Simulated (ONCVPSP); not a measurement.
**Al: pseudopotential generation**

Aluminium (Al, Z = 13), core [Ne], reference valence 3s2 3p0.75 (an ion of charge +0.25), valence charge 3. Computed at this level: ONCV potential, PBE, scalar-relativistic, made with ONCVPSP 4.0.1.

Summary:

- outcome: generated
- cutoffs needed: 5.8 Ha and 44 Ha (the cutoffs at which the residual kinetic energy of the hardest occupied pseudo-wave falls to 1 and 0.1 mHa per electron); the channels without a valence shell are harder: d needs 14 Ha for 1 mHa
- ghost test: no bound ghost flagged; GHOST(+) flagged for s at 123.8 eV
- largest excitation error: +11 meV (all-electron minus pseudo) for 3s1 3p0, out of 4 test configurations
- rms error of d²Exc/dni dnj: 2.13 mHa without and 0.41 mHa with the model core
- range over which the phases arctan(r R′/R) at the test radius agree within 0.05 rad (a looser test near the poles than one of phase shifts): s: up to about 4.2 Ha; p: over the whole range computed; d: over the whole range computed; f: not judged, local potential alone
- hardware: 1 CPU thread, shared host
- wall time: 2.7 s

Input:
```
# ATOM AND REFERENCE CONFIGURATION
# atsym  z   nc   nv     iexc    psfile
  Al 13.00    3    2        4      upf
#
#   n    l    f
    1    0    2.00
    2    0    2.00
    2    1    6.00
    3    0    2.00
    3    1    0.75
#
# PSEUDOPOTENTIAL AND OPTIMIZATION
# lmax
    2
#
#   l,   rc,      ep,       ncon, nbas, qcut
    0    1.75    0.00    5    8    4.20
    1    2.20    0.00    3    6    4.40
    2    1.65    0.40    4    7    5.90
#
# LOCAL POTENTIAL
# lloc, lpopt,  rc(5),   dvloc0
    4    5    1.60    0.00
#
# VANDERBILT-KLEINMAN-BYLANDER PROJECTORs
# l, nproj, debl
    0    2    3.80
    1    2    3.10
    2    2    5.55
#
# MODEL CORE CHARGE
# icmod, fcfact, rcfact
    1    0.70    0.00
#
# LOG DERIVATIVE ANALYSIS
# epsh1, epsh2, depsh
   -2.00    5.00    0.02
#
# OUTPUT GRID
# rlmax, drl
    6.00    0.01
#
# TEST CONFIGURATIONS
# ncnf
    4
# nvcnf
#   n    l    f
    2
    3    0    2.00
    3    1    1.00
#
    2
    3    0    2.00
    3    1    0.00
#
    2
    3    0    1.00
    3    1    0.00
#
    2
    3    0    1.00
    3    1    2.00
#
```

Command:
```bash
oncvpsp.x < Al.dat > Al.out
```

Output (extracts):
```
ONCVPSP  (Optimized Norm-Conservinng Vanderbilt PSeudopotential)
scalar-relativistic version 4.0.1

#   n    l    f        energy (Ha)
    1    0    2.00    -5.5601518E+01
    2    0    2.00    -4.0422296E+00
    2    1    6.00    -2.6266398E+00
    3    0    2.00    -3.4428515E-01
    3    1    0.75    -1.5264748E-01

Reference configufation results
  iterations    27
  all-electron total energy (Ha)   -2.42653216D+02

Begin loop to  construct optimized pseudo wave functions
and semi-local pseudopoentials for all angular momenta

   Wellstate for l =  0  n =  5
     eigenvalue =   3.4557
     asymptotic potential =   3.9557
     half-point radius =  3.0332

Calculating optimized projector #   1

 for l=   0

    Fraction of norm inside rc  0.220589
    Optimizing pswf for qcut=   4.21 a_B^-1,  ecut=   8.87 Ha
    Residual kinetic energy error=  5.60D-04 Ha

    Energy error per electron        Cutoff
         Ha          eV             Ha
         0.01000     0.27211        3.36
         0.00100     0.02721        5.80
         0.00010     0.00272       43.94
         0.00001     0.00027       54.58

Calculating optimized projector #   2

 for l=   0

    Fraction of norm inside rc  0.116478
    Optimizing pswf for qcut=   4.21 a_B^-1,  ecut=   8.87 Ha
    Residual kinetic energy error=  4.45D-02 Ha

    Energy error per electron        Cutoff
         Ha          eV             Ha
         0.01000     0.27211       45.45
         0.00100     0.02721       68.65
         0.00010     0.00272       78.10
         0.00001     0.00027       87.02

   Wellstate for l =  1  n =  5
     eigenvalue =   2.9474
     asymptotic potential =   3.4474
     half-point radius =  3.4637

Calculating optimized projector #   1

 for l=   1

    Fraction of norm inside rc  0.229590
    Optimizing pswf for qcut=   4.40 a_B^-1,  ecut=   9.66 Ha
    Residual kinetic energy error=  6.02D-07 Ha

    Energy error per electron        Cutoff
         Ha          eV             Ha
         0.01000     0.27211        1.32
         0.00100     0.02721        2.17
         0.00010     0.00272        5.51
         0.00001     0.00027        7.72

Calculating optimized projector #   2

 for l=   1

    Fraction of norm inside rc  0.199305
    Optimizing pswf for qcut=   4.40 a_B^-1,  ecut=   9.66 Ha
    Residual kinetic energy error=  8.40D-04 Ha

    Energy error per electron        Cutoff
         Ha          eV             Ha
         0.01000     0.27211        7.58
         0.00100     0.02721        9.44
         0.00010     0.00272       13.07
         0.00001     0.00027       28.47

   Wellstate for l =  2  n =  3
     eigenvalue =   0.4000
     asymptotic potential =   0.9000
     half-point radius =  3.2355

   Wellstate for l =  2  n =  6
     eigenvalue =   5.9500
     asymptotic potential =   6.4500
     half-point radius =  3.1280

Calculating optimized projector #   1

 for l=   2

    Fraction of norm inside rc  0.171489
    Optimizing pswf for qcut=   5.91 a_B^-1,  ecut=  17.46 Ha
    Residual kinetic energy error=  2.54D-04 Ha

    Energy error per electron        Cutoff
         Ha          eV             Ha
         0.01000     0.27211        8.79
         0.00100     0.02721       14.39
         0.00010     0.00272       26.89
         0.00001     0.00027       57.62

Calculating optimized projector #   2

 for l=   2

    Fraction of norm inside rc  0.123213
    Optimizing pswf for qcut=   5.91 a_B^-1,  ecut=  17.46 Ha
    Residual kinetic energy error=  4.08D-02 Ha

    Energy error per electron        Cutoff
         Ha          eV             Ha
         0.01000     0.27211       23.32
         0.00100     0.02721       71.10
         0.00010     0.00272       84.84
         0.00001     0.00027       97.56

Construct Vanderbilt / Kleinmman-Bylander projectors

B matrix Hermiticity error, ll=   0
   1   2   -1.4691E-04

  Orthonormal projector coefficients  1.0419E+01  1.8662E+00

B matrix Hermiticity error, ll=   1
   1   2   -6.8270E-05

  Orthonormal projector coefficients  3.1660E+00  3.5978E-01

B matrix Hermiticity error, ll=   2
   1   2    2.9066E-05

  Orthonormal projector coefficients -4.2468E+00 -8.7149E-01

Model core correction analysis
  based on d2Exc/dn_idn_j

d2excae - all-electron derivatives

   -2.018354D-02   -9.745732D-03
   -1.118934D-02   -5.551990D-03

d2excps - pseudofunction derivatives with no core correction

   -2.384968D-02   -1.124156D-02
   -1.265817D-02   -6.042041D-03

rms 2nd derivative error    2.125773E-03

Polynomial model core charge

d2excps - pseudofunction derivatives with core correction

   -2.079477D-02   -1.011910D-02
   -1.156278D-02   -5.719845D-03

rms 2nd derivative error    4.125027E-04

Pseudoatom total energy   -1.930660

Diagnostic tests using Vanderbilt-Kleinman-Bylander pseudopotentials
  1 or more projectors used as specified by nproj input data

   l    rcore       rmatch      e in        delta e   norm test  slope test

   0   1.7506772   1.8038316  -0.3442851  -0.0000004   1.0000133   1.0000061
   0   1.7506772   1.8038316   3.4557149   0.0000181   1.0003374   1.0003374

   1   2.2106874   2.2778086  -0.1526475   0.0000003   1.0000082   1.0000019
   1   2.2106874   2.2778086   2.9473525   0.0000455   1.0000926   1.0000926

   2   1.6589155   1.7092837   0.4000000   0.0000095   1.0000080   1.0000080
   2   1.6589155   1.7092837   5.9500000   0.0001513   1.0000654   1.0000654

 Testing for bound ghosts
   n   l    E NL Schr. Eq   E Basis Diag.   E Cutoff

   1   0       -0.344286       -0.329301     84.80

   2   1       -0.152647       -0.139982     31.19

 Testing for highly-localized positive-energy ghosts
       l    <radius>/rc     E Basis Diag.   E Cutoff

       0        0.439113        4.551022     84.80  WARNING - GHOST(+)

Test configuration 0

   n   l     f        eae           eps        diff
   1   0  2.0000  -55.60151779
   2   0  2.0000   -4.04222962
   2   1  6.0000   -2.62663980
   3   0  2.0000   -0.34428515   -0.34428552   -3.69D-07
   3   1  0.7500   -0.15264748   -0.15264714    3.43D-07

    Total energies and differences
      AE_ref= -2.42653216D+02  AE_tst= -2.42653216D+02  dif=  0.00D+00
      PS_ref= -1.93065989D+00  PS_tst= -1.93065989D+00  dif=  1.33D-15
      PSP excitation error= -1.33D-15

Test configuration 1

   n   l     f        eae           eps        diff
   1   0  2.0000  -55.53353116
   2   0  2.0000   -3.97499583
   2   1  6.0000   -2.55933530
   3   0  2.0000   -0.28491419   -0.28493809   -2.39D-05
   3   1  1.0000   -0.09966782   -0.09967196   -4.14D-06

    Total energies and differences
      AE_ref= -2.42653216D+02  AE_tst= -2.42684666D+02  dif= -3.15D-02
      PS_ref= -1.93065989D+00  PS_tst= -1.96211186D+00  dif= -3.15D-02
      PSP excitation error=  1.88D-06

Test configuration 2

   n   l     f        eae           eps        diff
   1   0  2.0000  -55.84548693
   2   0  2.0000   -4.28139008
   2   1  6.0000   -2.86614977
   3   0  2.0000   -0.54427607   -0.54410345    1.73D-04

    Total energies and differences
      AE_ref= -2.42653216D+02  AE_tst= -2.42472946D+02  dif=  1.80D-01
      PS_ref= -1.93065989D+00  PS_tst= -1.75040735D+00  dif=  1.80D-01
      PSP excitation error=  1.82D-05

Test configuration 3

   n   l     f        eae           eps        diff
   1   0  2.0000  -56.31071886
   2   0  2.0000   -4.73212529
   2   1  6.0000   -3.31704612
   3   0  1.0000   -0.87271849   -0.87201872    7.00D-04

    Total energies and differences
      AE_ref= -2.42653216D+02  AE_tst= -2.41766424D+02  dif=  8.87D-01
      PS_ref= -1.93065989D+00  PS_tst= -1.04426725D+00  dif=  8.86D-01
      PSP excitation error=  3.99D-04

Test configuration 4

   n   l     f        eae           eps        diff
   1   0  2.0000  -55.60231378
   2   0  2.0000   -4.04183156
   2   1  6.0000   -2.62575839
   3   0  1.0000   -0.31508232   -0.31517622   -9.39D-05
   3   1  2.0000   -0.12285761   -0.12281051    4.71D-05

    Total energies and differences
      AE_ref= -2.42653216D+02  AE_tst= -2.42495805D+02  dif=  1.57D-01
      PS_ref= -1.93065989D+00  PS_tst= -1.77316773D+00  dif=  1.57D-01
      PSP excitation error= -8.07D-05
```

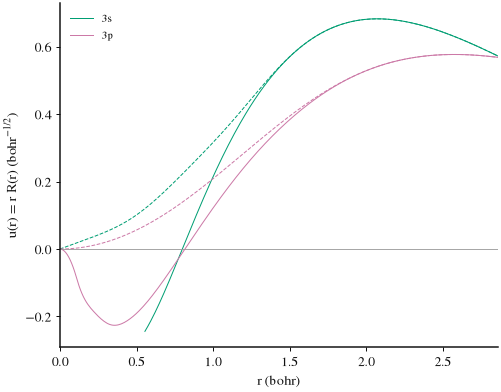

Partial waves u(r) = r R(r), all-electron (solid) and pseudo (dashed). The innermost oscillations of some all-electron curves aren't drawn. Reference configuration 3s2 3p0.75.

- Matching radii: 3s at 1.75 bohr; 3p at 2.20 bohr. The curves merge smoothly, so the plot gives these only roughly.
- Nodes of the pseudo-waves: 3s has no node; 3p has no node.
- Cutoffs needed: 5.8 Ha (loose) and 44 Ha (tight), as the cutoffs at which the residual kinetic energy of the hardest occupied pseudo-wave falls to 1 and 0.1 mHa per electron.

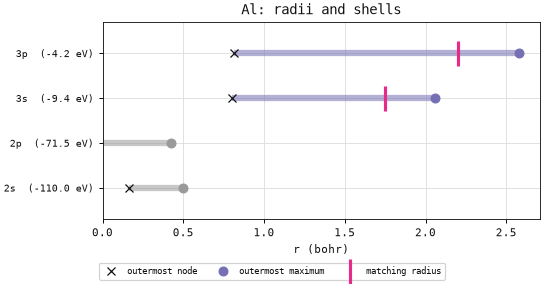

Outer shells of the all-electron reference atom: each bar runs from the outermost node (or the nucleus) to the outermost maximum of u(r); the tick is the radius chosen for the pseudo-wave. Shells without a tick have no pseudo-wave of their own. Levels, nodes and maxima are from ld1.x, scalar-relativistic.

- Radii against the shells: 3s: 1.75 bohr, between node and maximum; 3p: 2.20 bohr, between node and maximum.

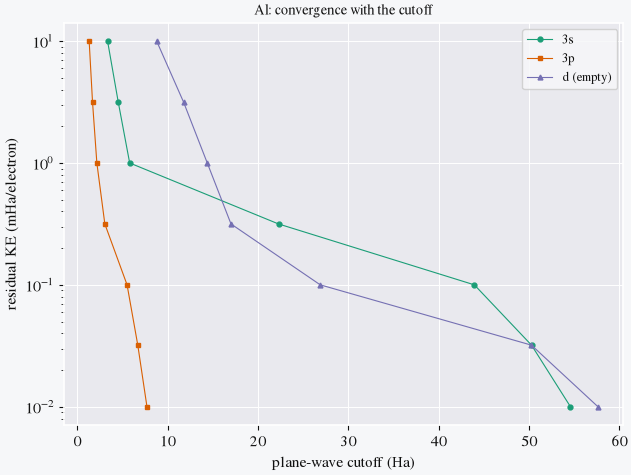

Residual kinetic energy of the pseudo-waves (the first of each channel, and further valence shells) beyond the plane-wave cutoff, as the generator prints it.

- Cutoffs for 1 mHa per electron: d (empty): 14 Ha; 3s: 5.8 Ha; 3p: 2.2 Ha.
- Cutoffs for the occupied states: 5.8 Ha for 1 mHa and 44 Ha for 0.1 mHa per electron. The first is set by 3s.
- Hardest wave at 1 mHa per electron: d (empty), with rc = 1.65 bohr and qcut = 5.9 1/bohr. The optimisation minimises, but can't always remove, the kinetic energy above qcut²/2 = 17.4 Ha, and a larger rc would as a rule soften the wave at some cost in transferability.

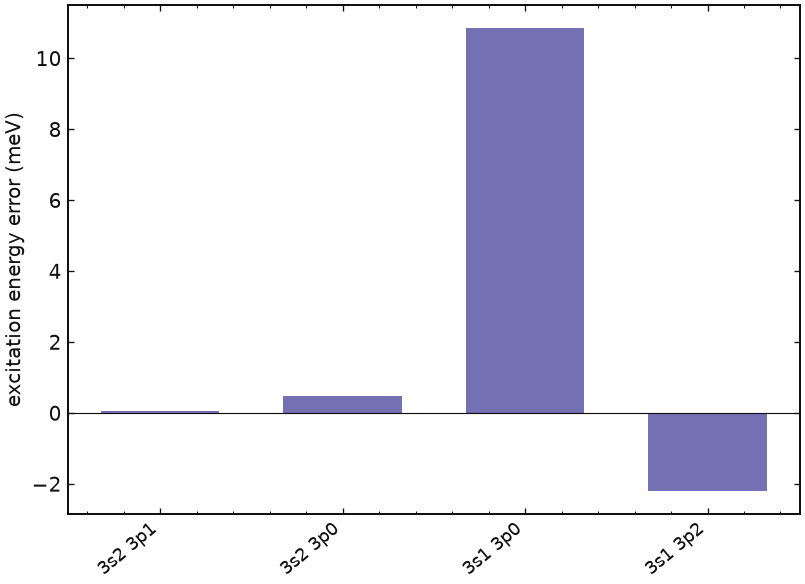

Errors, all-electron minus pseudo, of the energies of valence configurations relative to the unpolarised reference 3s2 3p0.75.

- Worst configuration: 3s1 3p0 (charge +2): the error is +11 meV on an all-electron energy of +24.13 eV relative to the reference, or 0.045 %.
- Configurations within 10 meV and within 50 meV: 3 and 4 of 4.

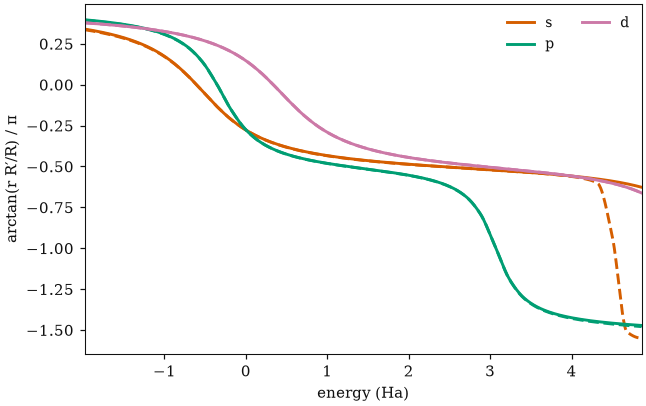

Unwrapped phase arctan(r R′/R) in units of π against energy, all-electron (solid) and pseudo (dashed); the pseudo phase is matched to the all-electron one at the reference energy. Here R(r) is the radial function. Not drawn: f: not judged.

- Ghost states: Going away from the reference energies, the phases part by more than π/2 in: s at about 4.6 Ha (above its reference energy, pseudo phase lower, at the flagged ghost). Such a step is either a state that only one of the two atoms has or an ordinary level shifted in energy. The separate test gives: no bound ghost flagged; GHOST(+) flagged for s at 123.8 eV.
- Poles, where the radial function vanishes at the test radius: s: all-electron at 2.4 Ha, pseudo at 2.4 and 4.7 Ha; p: all-electron at 1.3 Ha, pseudo at 1.2 Ha; d: all-electron at 2.9 Ha, pseudo at 2.9 Ha.
